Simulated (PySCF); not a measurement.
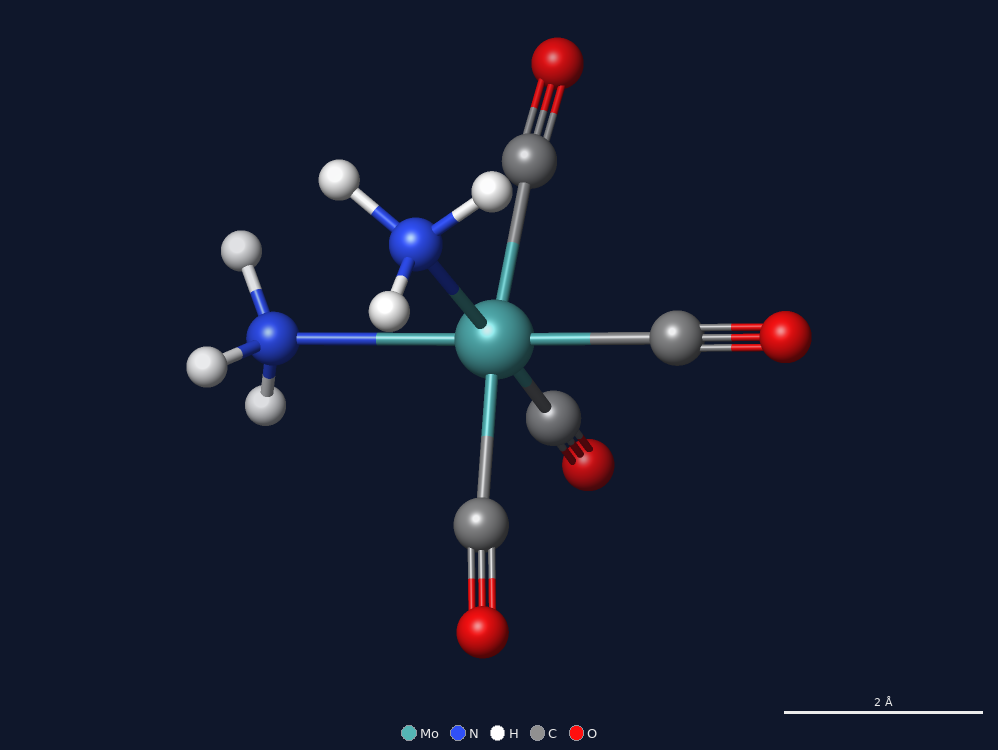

A ball-and-stick model of a molecule. Double and triple bonds are drawn as two and three sticks.

The species is neutral and a spin singlet. The geometry was computed by an optimisation with PBE0-D3(BJ)/def2-SVP. No frequency run is at hand to confirm it as a minimum.

What does the picture show?

It has 17 atoms: 4 carbon, 6 hydrogen, 1 molybdenum, 2 nitrogen and 4 oxygen (C4H6MoN2O4). As SMILES it reads `[NH3]->[Mo](<-[NH3])(<-[C-]#[O+])(<-[C-]#[O+])(<-[C-]#[O+])<-[C-]#[O+]`. Coordination: 1 Mo octahedral; 2 N tetrahedral; 4 C linear.

The PBE0-D3(BJ)/def2-SVP geometry optimisation behind this (17 atoms in its input) took 9.5 min (wall time) on one thread of Intel Xeon at 2.5 GHz, with a peak memory of 0.96 GiB. The host was shared with other jobs, which can slow a run.
